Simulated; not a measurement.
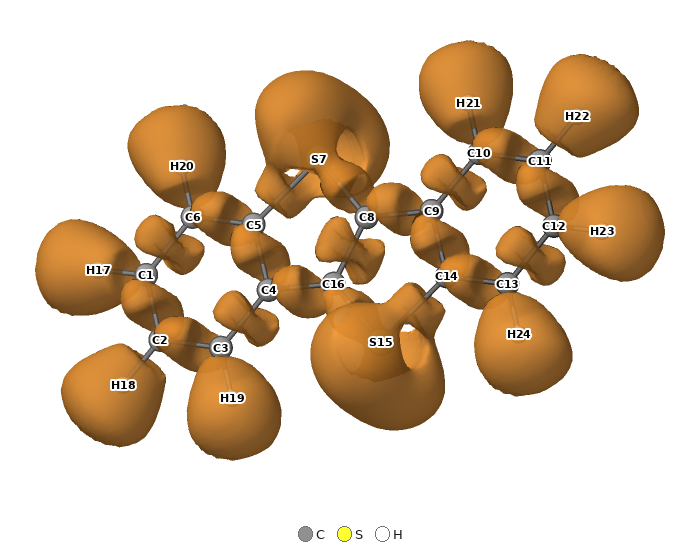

C14H8S2 (BTBT). Isosurface of the electron localisation function at 0.75 (orange), seen at a tilt. Core shells and regions of very low density are left out.

Geometry: PBE-D4/def2-SVP.

Theory: RKS PBE0-D4/def2-TZVP.

```xyz
24

C    -4.3070    1.0663    0.6574
C    -4.2253    0.2542   -0.4960
C    -2.9939   -0.2306   -0.9425
C    -1.8178    0.0962   -0.2317
C    -1.9175    0.9204    0.9350
C    -3.1571    1.4055    1.3807
S    -0.3524    1.2231    1.6904
C     0.4480    0.2598    0.4663
C     1.8177   -0.0966    0.2320
C     2.9938    0.2304    0.9426
C     4.2253   -0.2538    0.4957
C     4.3070   -1.0659   -0.6576
C     3.1571   -1.4054   -1.3807
C     1.9175   -0.9207   -0.9348
S     0.3523   -1.2236   -1.6900
C    -0.4481   -0.2605   -0.4659
H    -5.2856    1.4393    0.9950
H    -5.1424    0.0007   -1.0485
H    -2.9302   -0.8634   -1.8407
H    -3.2223    2.0380    2.2782
H     2.9302    0.8630    1.8409
H     5.1425    0.0002    1.0479
H     5.2856   -1.4388   -0.9953
H     3.2224   -2.0377   -2.2784
```

### Describe the localisation domains.

At this value the surface marks out 15 regions between bonded C–C atoms (shared pairs), eight regions around hydrogen nuclei and two regions on S in which the atom's valence shell and bonds are merged.

Values along some short contacts:
C–C (1.39 Å): the ELF peaks at about 0.95 between the atoms: a covalent bond. C–S (1.75 Å): the ELF peaks at about 0.90 between the atoms, as expected for localised, covalent bonding.

Time and hardware: the PBE0-D4/def2-TZVP single point behind this (24 atoms in its input) took 50 s (wall time) on 4 threads of Arm Neoverse V1. Launch command: `dft run in.yaml --threads 4 --pin off --events-out ev --progress --plain --max-ram 9574MiB`. The host was shared, and the program was a development build.
